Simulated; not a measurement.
**Is VZnIn in the AlB2 type a stable metal?**

Question: is the lattice of VZnIn in the AlB2 type stable, and if so, what are its coupling constant and resistivity?

Method: DFT PBE, scalar-relativistic, plane waves, PAW; PAW set soft_1.

The structure was built from a prototype and need not be the compound's stable phase.

## 1. The starting structure

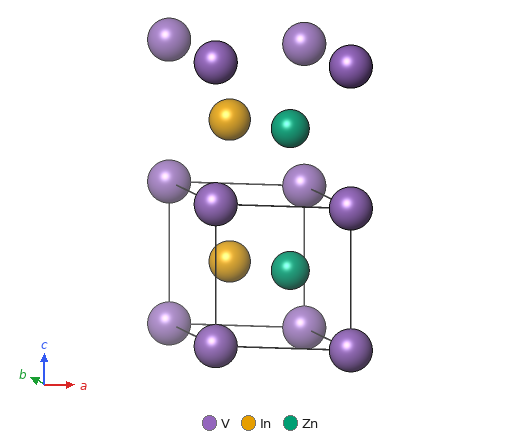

The cell as given, slightly off an axis (vanadium purple, indium orange, zinc teal). 1×1×2 cells are drawn. Some periodic images of atoms are drawn too.

Coordinates:

```cif
data_structure
_symmetry_space_group_name_H-M 'P-6m2'
_symmetry_Int_Tables_number 187
_cell_length_a 3.9253
_cell_length_b 3.9253
_cell_length_c 4.1216
_cell_angle_alpha 90.000
_cell_angle_beta 90.000
_cell_angle_gamma 120.000
_cell_volume 55.00
loop_
_atom_site_label
_atom_site_type_symbol
_atom_site_symmetry_multiplicity
_atom_site_Wyckoff_symbol
_atom_site_fract_x
_atom_site_fract_y
_atom_site_fract_z
_atom_site_occupancy
V1 V 1 a 0.00000 0.00000 0.00000 1
In1 In 1 d 0.33333 0.66667 0.50000 1
Zn1 Zn 1 f 0.66667 0.33333 0.50000 1
```

## 2. A first look on a coarse mesh

One cheap point first: pressure, gap and cost.

input.yaml

```yaml
crystal:
  lattice:
    - [3.92532, 0.0, 0.0]
    - [-1.96266, 3.39943, 0.0]
    - [0.0, 0.0, 4.12159]
  atoms:
    - { symbol: V, position: [0.0, 0.0, 0.0] }
    - { symbol: In, position: [0.33333333, 0.66666667, 0.5] }
    - { symbol: Zn, position: [0.66666667, 0.33333333, 0.5] }
kpoints:
  mp_grid: { grid: [6, 6, 4] }
hamiltonian:
  xc: pbe
  pseudopotentials: { kind: paw, paw: { folder: soft_1 } }
scf:
  occupations: { method: gaussian, width: 0.1 }
output:
  forces: true
  stress: true
  eigenvalues: true
```

Launch:

```sh
$ dft run input.yaml --threads 4 --pin off --max-ram 12288MiB --backend cpu --events-out ev --progress --plain --runs-dir out
```

Numbers of over 12 decimals in the logs are rounded to 6 here.

The program printed:

```text
[the first part of the log is left out]
E sigma→0 (E₀):  -11826.167228 eV
Entropy (-TS):   -0.014833 eV (-4.944 meV/atom)
Fermi energy:    11.962615 eV
--- Per-component energies (eV) ---
  E_band       = -160.774099
  E_kinetic    = 665.918030
  E_local      = -4119.250798  (includes V_loc(G=0)·N_el)
  E_nonlocal   = 1226.057739
  E_hartree    = 1630.924430
  E_xc         = -337.335853
  E_vxc        = -287.096596  (∫ρ·V_xc dr)
  E_paw        = -7231.310520  (= ΣΔE_a)
  E_vpaw       = -908.250754  (= ΣTr[D̂ρ^β])
  E_aug_tail   = 0.000953  (compensation charges beyond the density's cutoff)
  E_ewald      = -3661.163793
  E_smearing   = -0.014833  (= −TS)
  E_closure    = -0.000000  (closes the sum)
  Σ components = -11826.174645   (vs F -11826.174645, Δ=0.00e0)
--- Forces (eV/Å), atoms counted from 1 ---
  atom   1  V      0.00000000     0.00000000     0.00000000
  atom   2  In     0.00000000    -0.00000000    -0.00000000
  atom   3  Zn     0.00000000     0.00000000     0.00000000
  max |Σ_I F_I| component: 7.40e-17 eV/Å
--- Stress (GPa, compression-positive) ---
       25.077008       0.000000      -0.000000
       -0.000000      25.077008      -0.000000
       -0.000000      -0.000000     -19.267661
  P = ⅓ Tr σ = 10.2955 GPa (102.955 kbar)
--- Band table (eV; the first three rows and the last of 21) ---
  k-point 0: bands = ["-52.6345", "-26.5085", "-26.4435", "-26.4435", "-2.9545", "-2.9545", "-2.8190", "-2.6113", "-2.6113", "2.0934", "3.7588", "3.7588", "4.2410", "4.2410", "4.3449", "11.1309", "11.3978", "11.3978", "11.4943", "12.1688", "12.1688", "15.9999", "16.2555"]
  k-point 1: bands = ["-52.6344", "-26.5109", "-26.4434", "-26.4434", "-2.9559", "-2.9559", "-2.7997", "-2.6197", "-2.6197", "2.4781", "3.7547", "3.7547", "4.2328", "4.2328", "4.4588", "8.7531", "11.6542", "11.6542", "11.9824", "11.9950", "11.9950", "15.9617", "15.9617"]
  k-point 2: bands = ["-52.6343", "-26.5132", "-26.4432", "-26.4432", "-2.9572", "-2.9572", "-2.7806", "-2.6281", "-2.6281", "2.9527", "3.7508", "3.7508", "4.2246", "4.2246", "4.7594", "7.0037", "11.8385", "11.8385", "11.9586", "11.9586", "12.2174", "15.6106", "15.6106"]
  k-point 20: bands = ["-52.6337", "-26.5114", "-26.4504", "-26.4504", "-3.0415", "-2.9774", "-2.6919", "-2.6519", "-2.6216", "3.6442", "4.0789", "4.2364", "4.2623", "4.2848", "6.8693", "7.2359", "9.0648", "10.3516", "10.7622", "12.4347", "13.3015", "13.3232", "13.5985"]
```

Run time: 1.6 s. Hardware: 4 threads of Arm Neoverse V1, shared host; peak memory 0.37 GiB; 4.3 s of CPU time.

This run has no spin polarisation, although V can carry a moment.

Numbers from this step:

| Item | Value |
| --- | --- |
| pressure | 10.30 GPa |
| volume per atom | 18.33 Å³/atom |
| metallic on mesh | yes |
| gap on the k-mesh | 0 eV |

The start is at 10 GPa on this mesh and has no gap.

## 3. Rough relaxation

Large forces or a large pressure at the start call for a first relaxation with loose thresholds.

Edit input.yaml of step 2 so:

```diff
@@ -10,3 +10,3 @@
 kpoints:
-  mp_grid: { grid: [6, 6, 4] }
+  mp_grid: { grid: [6, 6, 6] }
 hamiltonian:
@@ -20 +20,6 @@
   eigenvalues: true
+relax:
+  adjacent_minimum: "off"
+  f_tol: 0.05
+  max_steps: 80
+  cell: { stress_tol: 0.5 }
```

The program printed:

```text
[...]
Crystal: 3 atoms, lattice volume = 54.998 Å³
Basis set: ecut = 420 eV, 1105 PW (Γ), exchange–correlation on 54×54×60 points (8 copies of the dense FFT grid, shifted against one another)
Bands: 23, of which v1, the nominal top of the filled ones, is band 19 counted from 1 (18 counted from 0)
Symmetry: 12 space group operations
[...]
k-points: 28 of 216 (time reversal used)
[...]
SCF iter   1: F=—  HF=-11826.603963 eV  |F-HF|=—  |Δ(HF+E_count)|=         —  Δρ=6.08e-2  dr2=2.49e0  ethr=3.10e-3  ⟨swp⟩=5.9  Hψ=3138  notcnv=0
[...]
SCF iter   9: F=-11826.182383 eV  HF=-11826.182383 eV  |F-HF|=4.06e-8  |Δ(HF+E_count)|=   1.76e-7  Δρ=1.35e-5  dr2=7.86e-8  ethr=2.63e-10  ⟨swp⟩=3.9  Hψ=3010  notcnv=0
SCF 1 converged in 9 iterations: F = -11826.182383 eV  dr2 = 7.86e-8
[...]
relax step   1: F+E_penalty+E_count = -11826.18238300 eV  Δ(F+E_penalty+E_count) = +0.000e0 eV  max|allowed force component| = 2.991e-16 eV/Å  Δτ_max = 0.0000 Å  P = +10.273 GPa  Ω = 54.998 Å³  (9 SCF iters, dr2 threshold 1.00e-7 eV, accepted)
Crystal: 3 atoms, lattice volume = 56.056 Å³
Basis set: ecut = 420 eV, 1117 PW (Γ), exchange–correlation on 54×54×60 points (8 copies of the dense FFT grid, shifted against one another)
[...]
iter 1 solved again at ethr=5.33e-5 eV; its pass at ethr=3.10e-3 eV (dr2=2.03e-2 eV) is discarded
[...]
SCF iter   8: F=-11826.946937 eV  HF=-11826.946937 eV  |F-HF|=5.91e-9  |Δ(HF+E_count)|=   6.30e-8  Δρ=8.89e-6  dr2=4.31e-8  ethr=7.89e-10  ⟨swp⟩=5.5  Hψ=2813  notcnv=0
SCF 2 converged in 8 iterations: F = -11826.946937 eV  dr2 = 4.31e-8
relax step   2: F+E_penalty+E_count = -11826.94693746 eV  Δ(F+E_penalty+E_count) = -7.646e-1 eV  max|allowed force component| = 4.934e-17 eV/Å  Δτ_max = 0.0000 Å  P = +3.271 GPa  Ω = 56.056 Å³  energy of the carried Pulay correction = -3.491e-4 eV  (8 SCF iters, dr2 threshold 3.00e-7 eV, accepted)
Crystal: 3 atoms, lattice volume = 55.314 Å³
Basis set: ecut = 420 eV, 1069 PW (Γ), exchange–correlation on 54×54×60 points (8 copies of the dense FFT grid, shifted against one another)
[...]
SCF iter   8: F=-11827.395952 eV  HF=-11827.395952 eV  |F-HF|=5.02e-8  |Δ(HF+E_count)|=   4.08e-8  Δρ=8.38e-6  dr2=4.02e-8  ethr=7.89e-10  ⟨swp⟩=6.4  Hψ=2884  notcnv=0
SCF 3 converged in 8 iterations: F = -11827.395952 eV  dr2 = 4.02e-8
relax step   3: F+E_penalty+E_count = -11827.39595151 eV  Δ(F+E_penalty+E_count) = -4.490e-1 eV  max|allowed force component| = 1.500e-16 eV/Å  Δτ_max = 0.0000 Å  P = +1.075 GPa  Ω = 55.314 Å³  energy of the carried Pulay correction = -1.063e-5 eV  (8 SCF iters, dr2 threshold 3.00e-7 eV, accepted)
[... from here on, the SCF cycles and remarks between the steps are left out ...]
relax step   4: F+E_penalty+E_count = -11827.74113366 eV  Δ(F+E_penalty+E_count) = -3.452e-1 eV  max|allowed force component| = 5.570e-17 eV/Å  Δτ_max = 0.0000 Å  P = +0.373 GPa  Ω = 54.037 Å³  energy of the carried Pulay correction = +5.398e-4 eV  (8 SCF iters, dr2 threshold 3.00e-7 eV, accepted)
relax step   5: F+E_penalty+E_count = -11828.03339763 eV  Δ(F+E_penalty+E_count) = -2.923e-1 eV  max|allowed force component| = 6.698e-17 eV/Å  Δτ_max = 0.0000 Å  P = +0.528 GPa  Ω = 52.532 Å³  energy of the carried Pulay correction = +1.194e-3 eV  (8 SCF iters, dr2 threshold 3.00e-7 eV, accepted)
relax step   6: F+E_penalty+E_count = -11828.29640388 eV  Δ(F+E_penalty+E_count) = -2.630e-1 eV  max|allowed force component| = 2.059e-16 eV/Å  Δτ_max = 0.0000 Å  P = +0.710 GPa  Ω = 51.161 Å³  energy of the carried Pulay correction = +1.811e-3 eV  (6 SCF iters, dr2 threshold 3.00e-7 eV, accepted)
relax step   7: F+E_penalty+E_count = -11828.44877256 eV  Δ(F+E_penalty+E_count) = -1.524e-1 eV  max|allowed force component| = 9.753e-17 eV/Å  Δτ_max = 0.0000 Å  P = +2.006 GPa  Ω = 49.670 Å³  energy of the carried Pulay correction = +2.493e-3 eV  (6 SCF iters, dr2 threshold 3.00e-7 eV, accepted)
relax step   8: F+E_penalty+E_count = -11828.46261361 eV  Δ(F+E_penalty+E_count) = -1.384e-2 eV  max|allowed force component| = 1.820e-16 eV/Å  Δτ_max = 0.0000 Å  P = -0.386 GPa  Ω = 50.487 Å³  energy of the carried Pulay correction = +2.162e-3 eV  (6 SCF iters, dr2 threshold 3.00e-7 eV, accepted)
relax step   9: F+E_penalty+E_count = -11828.46343717 eV  Δ(F+E_penalty+E_count) = -8.236e-4 eV  max|allowed force component| = 7.093e-17 eV/Å  Δτ_max = 0.0000 Å  P = +0.021 GPa  Ω = 50.345 Å³  energy of the carried Pulay correction = +2.219e-3 eV  (6 SCF iters, dr2 threshold 3.00e-7 eV, accepted)
relax step  10: F+E_penalty+E_count = -11828.48090409 eV  Δ(F+E_penalty+E_count) = -1.747e-2 eV  max|allowed force component| = 7.055e-17 eV/Å  Δτ_max = 0.0000 Å  P = +0.686 GPa  Ω = 50.345 Å³  stress off target by 1.05e0 GPa  SCF on the basis re-selected at this cell (its energy is not comparable with the rows above)  (7 SCF iters)
relax step  11: F+E_penalty+E_count = -11828.48213234 eV  Δ(F+E_penalty+E_count) = -1.228e-3 eV  max|allowed force component| = 1.072e-16 eV/Å  Δτ_max = 0.0000 Å  P = +0.067 GPa  Ω = 50.621 Å³  energy of the carried Pulay correction = -1.467e-4 eV  (6 SCF iters, dr2 threshold 3.00e-7 eV, accepted)
[...]
SCF iter   6: F=-11828.482298 eV  HF=-11828.482298 eV  |F-HF|=1.82e-12  |Δ(HF+E_count)|=  2.49e-10  Δρ=7.26e-8  dr2=2.80e-12  ethr=1.00e-12  ⟨swp⟩=1.9  Hψ=1462  notcnv=0
SCF 12 converged in 6 iterations: F = -11828.482298 eV  dr2 = 2.80e-12
relax step  12: F+E_penalty+E_count = -11828.48229831 eV  Δ(F+E_penalty+E_count) = -1.660e-4 eV  max|allowed force component| = 1.072e-16 eV/Å  Δτ_max = 0.0000 Å  P = +0.066 GPa  Ω = 50.621 Å³  stress off target by 1.11e-1 GPa  SCF on the basis re-selected at this cell (its energy is not comparable with the rows above)  (6 SCF iters)
[...]
SCF converged after 6 iterations
Free energy (F): -11828.482298 eV
[...]
Internal energy: -11828.454086 eV  (E = F + TS)
E sigma→0 (E₀):  -11828.468192 eV
Entropy (-TS):   -0.028212 eV (-9.404 meV/atom)
Fermi energy:    13.395193 eV
[...]
--- Stress (GPa, compression-positive) ---
        0.110814       0.000000       0.000000
        0.000000       0.110814       0.000000
        0.000000       0.000000      -0.022263
  P = ⅓ Tr σ = 0.0665 GPa (0.665 kbar)
--- Band table (eV; the first three rows and the last of 28) ---
  k-point 0: bands = [... 15 lower, 11.1616, 11.1616, 12.1946, 13.9272, 14.5811, 14.5811, 15.5109, 15.5109]
  k-point 1: bands = [... 15 lower, 11.6448, 11.6448, 12.5778, 13.6845, 13.6845, 14.2936, 16.7295, 16.7295]
  k-point 2: bands = [... 15 lower, 11.7552, 12.7462, 12.7462, 12.8976, 12.8976, 15.4025, 15.6490, 16.7755]
  k-point 27: bands = [... 15 lower, 9.9266, 11.0013, 11.9627, 12.1488, 14.0278, 14.5590, 14.6605, 15.1340]
--- Relaxed structure (10 steps of the walk, 10 accepted, 2 SCFs on fresh bases) ---
  F+E_penalty+E_count = -11828.48229831 eV   max|allowed force component| = 1.072e-16 eV/Å   (the final SCF, on the basis selected at the relaxed cell)
  cell:  # Å, volume = 50.6208 Å³
    - [4.505256, 0, 1.115290843565618e-17]
    - [-2.252628, 3.901666, -5.57645421782809e-18]
    - [1.1710559776175005e-17, 0, 2.879783]
  atoms:
    - { symbol: V, position: [0, 0, 0] }
    - { symbol: In, position: [0.333333, 0.666667, 0.500000] }
    - { symbol: Zn, position: [0.666667, 0.333333, 0.500000] }
```

Elapsed: 17 s, on 4 threads; peak memory 0.41 GiB.

Relaxation path:

| step | energy less that of the first step (eV) | largest force component (eV/Å) | pressure (GPa) | volume (Å³) |
| --- | --- | --- | --- | --- |
| 1 | 0.0000 | 0.0000 | 10.27 | 55.00 |
| 2 | -0.7646 | 0.0000 | 3.27 | 56.06 |
| 3 | -1.2136 | 0.0000 | 1.08 | 55.31 |
| 4 | -1.5588 | 0.0000 | 0.37 | 54.04 |
| 5 | -1.8510 | 0.0000 | 0.53 | 52.53 |
| 6 | -2.1140 | 0.0000 | 0.71 | 51.16 |
| 7 | -2.2664 | 0.0000 | 2.01 | 49.67 |
| 8 | -2.2802 | 0.0000 | -0.39 | 50.49 |
| 9 | -2.2811 | 0.0000 | 0.02 | 50.34 |
| 10* | -2.2985 | 0.0000 | 0.69 | 50.34 |
| 11 | -2.2997 | 0.0000 | 0.07 | 50.62 |
| 12* | -2.2999 | 0.0000 | 0.07 | 50.62 |

Relaxation steps marked * repeat the geometry before them on a plane-wave basis chosen anew for their cell, so energy and pressure can jump there.

Forces are held to the 12 operations that the run works with; a distortion that breaks them can't arise in this run.

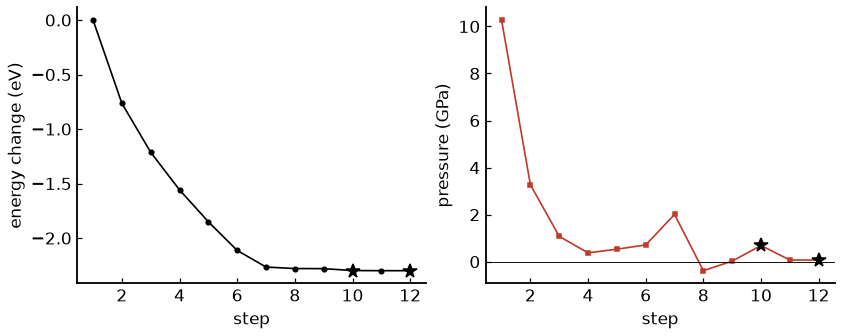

Energy and pressure along the relaxation. Stars mark steps on a basis chosen anew.

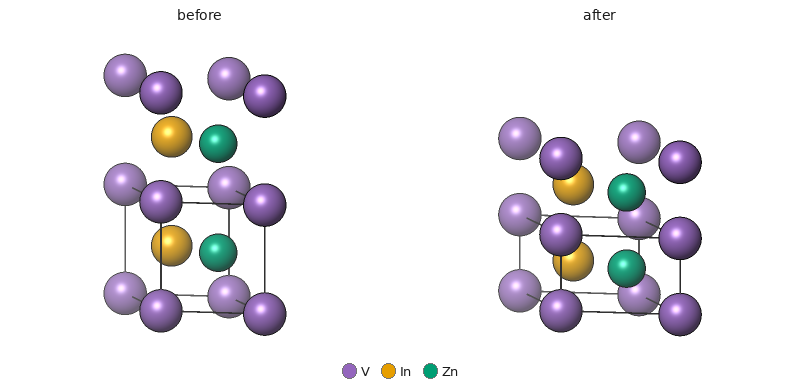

The structure before and after the relaxation, drawn at the same scale.

| cell as run | before | after | change |
| --- | --- | --- | --- |
| a (Å) | 3.925 | 4.505 | +14.8 % |
| b (Å) | 3.925 | 4.505 | +14.8 % |
| c (Å) | 4.122 | 2.880 | -30.1 % |
| volume (Å³/atom) | 18.33 | 16.87 | -8.0 % |

Final coordinates:

```xyz
3
Lattice="4.5053 0.0000 0.0000 -2.2526 3.9017 0.0000 0.0000 0.0000 2.8798" Properties=species:S:1:pos:R:3 pbc="T T T"
V     0.0000    0.0000    0.0000
In    0.0000    2.6011    1.4399
Zn    2.2526    1.3006    1.4399
```

This step gave:

* pressure: 0.06646 GPa
* volume per atom: 16.87 Å³/atom

The largest force is now zero by symmetry and the largest stress component 0.11 GPa.

## 4. Relaxing cell and atoms

Lattice constant and positions set the bands and the force constants, so the cell is relaxed first.

input.yaml, the sections that differ from step 3:

```yaml
crystal:
  lattice:
    - [4.5052558576, 0.0, 0.0]
    - [-2.2526279288, 3.9016660232, 0.0]
    - [0.0, 0.0, 2.8797828869]
  atoms:
    - { symbol: V, position: [0.0, 0.0, 0.0] }
    - { symbol: In, position: [0.3333333333, 0.6666666667, 0.5] }
    - { symbol: Zn, position: [0.6666666667, 0.3333333333, 0.5] }
kpoints:
  mp_grid: { grid: [9, 9, 10] }
relax:
  adjacent_minimum: "off"
  f_tol: 0.005
  max_steps: 80
  cell: { stress_tol: 0.05 }
# hamiltonian, scf, output: as in step 3
```

The program printed:

```text
[the first part of the log is left out]
  E_vxc        = -286.404936  (∫ρ·V_xc dr)
  E_paw        = -7231.731593  (= ΣΔE_a)
  E_vpaw       = -908.498977  (= ΣTr[D̂ρ^β])
  E_aug_tail   = 0.000882  (compensation charges beyond the density's cutoff)
  E_ewald      = -3895.130249
  E_smearing   = -0.026647  (= −TS)
  E_closure    = 0.000000  (closes the sum)
  Σ components = -11828.483578   (vs F -11828.483578, Δ=0.00e0)
[...]
--- Stress (GPa, compression-positive) ---
       -0.000719      -0.000000       0.000000
       -0.000000      -0.000719       0.000000
       -0.000000       0.000000       0.000088
  P = ⅓ Tr σ = -0.0004 GPa (-0.004 kbar)
--- Band table (eV; the first three rows and the last of 72) ---
[...]
--- Relaxed structure (3 steps of the walk, 3 accepted, 1 SCFs on fresh bases) ---
[...]
cell:  # Å, volume = 50.6757 Å³
    - [4.506062, 0, 0.0]
    - [-2.253031, 3.902364, 0.0]
    - [0.0, 0.0, 2.881874]
  atoms:
    - { symbol: V, position: [0, 0, 0.0] }
    - { symbol: In, position: [0.333333, 0.666667, 0.500000] }
    - { symbol: Zn, position: [0.666667, 0.333333, 0.500000] }
```

Run time: 12 s. Hardware: 4 threads; peak memory 0.48 GiB; 46 s of CPU time.

Little changed from the start: no atom moved by 0.005 Å and no cell edge by 0.1 %.

Numbers from this step:

```
pressure        : -4.50e-4 GPa
volume per atom : 16.89 Å³/atom
```

The largest force is now zero by symmetry and the largest stress component 7.2e-4 GPa.

## 5. Tight relaxation

No force is left; the cell is relaxed once more with another smearing and tight thresholds.

input.yaml, the sections that differ from step 4:

```yaml
crystal:
  lattice:
    - [4.506061725, 0.0, 0.0]
    - [-2.2530308625, 3.9023639249, 0.0]
    - [0.0, 0.0, 2.8818744198]
  atoms:
    - { symbol: V, position: [0.0, 0.0, 0.0] }
    - { symbol: In, position: [0.3333333333, 0.6666666667, 0.5] }
    - { symbol: Zn, position: [0.6666666667, 0.3333333333, 0.5] }
scf:
  occupations: { method: methfessel_paxton, width: 0.2 }
relax:
  adjacent_minimum: "off"
  f_tol: 0.001
  max_steps: 60
  cell: { stress_tol: 0.01 }
# kpoints, hamiltonian, output: as in step 4
```

The program printed:

```text
[the first part of the log is left out]
  E_vxc        = -286.409621  (∫ρ·V_xc dr)
  E_paw        = -7231.731038  (= ΣΔE_a)
  E_vpaw       = -908.499119  (= ΣTr[D̂ρ^β])
  E_aug_tail   = 0.000881  (compensation charges beyond the density's cutoff)
  E_ewald      = -3895.303733
  E_smearing   = -0.016380  (= −TS)
  E_closure    = -0.000000  (closes the sum)
  Σ components = -11828.475391   (vs F -11828.475391, Δ=0.00e0)
[...]
--- Stress (GPa, compression-positive) ---
       -0.000369       0.000000       0.000000
        0.000000      -0.000369       0.000000
        0.000000       0.000000       0.000378
  P = ⅓ Tr σ = -0.0001 GPa (-0.001 kbar)
--- Band table (eV; the first three rows and the last of 72) ---
[...]
--- Relaxed structure (3 steps of the walk, 3 accepted, 1 SCFs on fresh bases) ---
[...]
cell:  # Å, volume = 50.6691 Å³
    - [4.505919, 0, 0]
    - [-2.252959, 3.902240, 0]
    - [0, 0, 2.881679]
  atoms:
    - { symbol: V, position: [0, 0, 0] }
    - { symbol: In, position: [0.333333, 0.666667, 0.5] }
    - { symbol: Zn, position: [0.666667, 0.333333, 0.5] }
```

Run time: 12 s. Hardware: 4 threads; peak memory 0.47 GiB; 44 s of CPU time.

Little changed from the start: no atom moved by 0.005 Å and no cell edge by 0.1 %.

Numbers from this step:

```
pressure : -1.20e-4 GPa
```

The largest force is now zero by symmetry and the largest stress component 3.8e-4 GPa, small enough for phonons.

[end of part 1 of 3]

[Logs are printed without paths, hosts, clocks, repeated set-up lines and the standing remarks that a program may print on its own settings, such as how far it seeks lower states.]

[Hosts, paths, dates, database ids (printed as entryN), source tags and the programs' standing remarks are cut or masked in the printed files.]
